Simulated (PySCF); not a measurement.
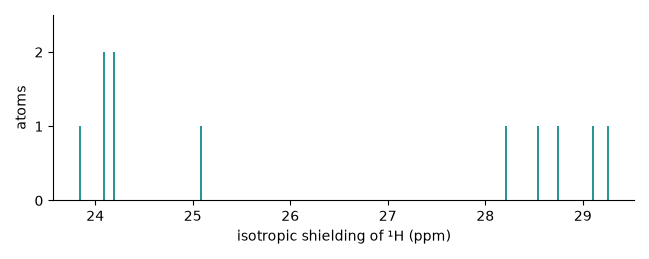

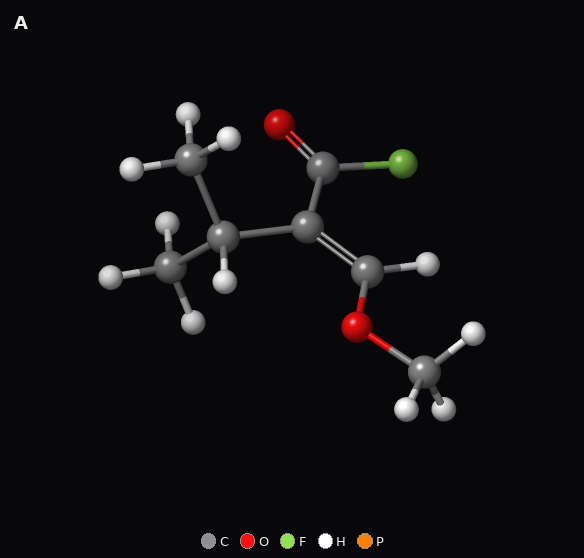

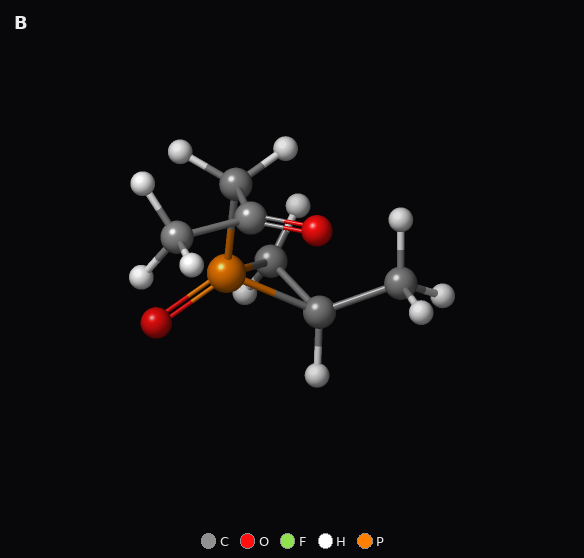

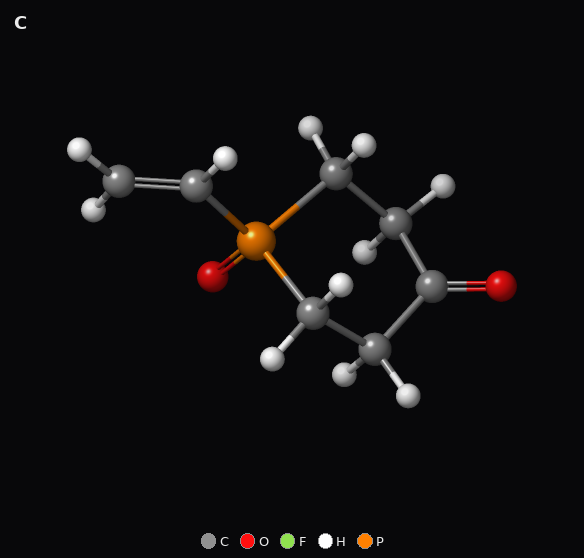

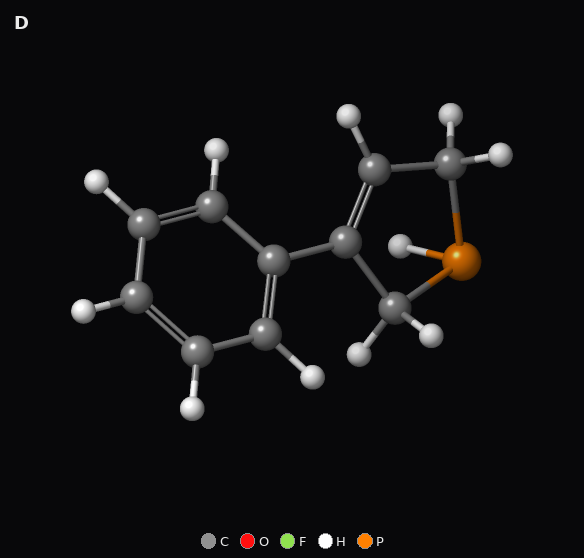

The sticks are computed shieldings of one of the molecules, for one fixed geometry (GFN2-xTB) with near-equal lines merged to their mean. Low shielding means a high chemical shift. Method: GIAO PBE0/pcSseg-1 NMR shielding, non-relativistic, gas phase (PySCF 2.14.0).

**Which molecule gives this pattern?**

D, `C1=C(c2ccccc2)CPC1`. Its 11 H atoms give lines at 23.84, 24.09 (2 atoms), 24.19 (2 atoms), 25.08, 28.21, 28.54, 28.75, 29.10, 29.26 ppm.

The geometry is semi-empirical. Around P such bond lengths and angles can be off by a tenth of an ångström or more and by several degrees, and values that hang on the shape move with them.

Cost: 4 timed runs behind this (PBE0/pcSseg-1 NMR shielding; inputs of 20 to 22 atoms) took 39 to 74 s of wall time each, on one thread of Arm Neoverse V1. The hosts were shared with other jobs.
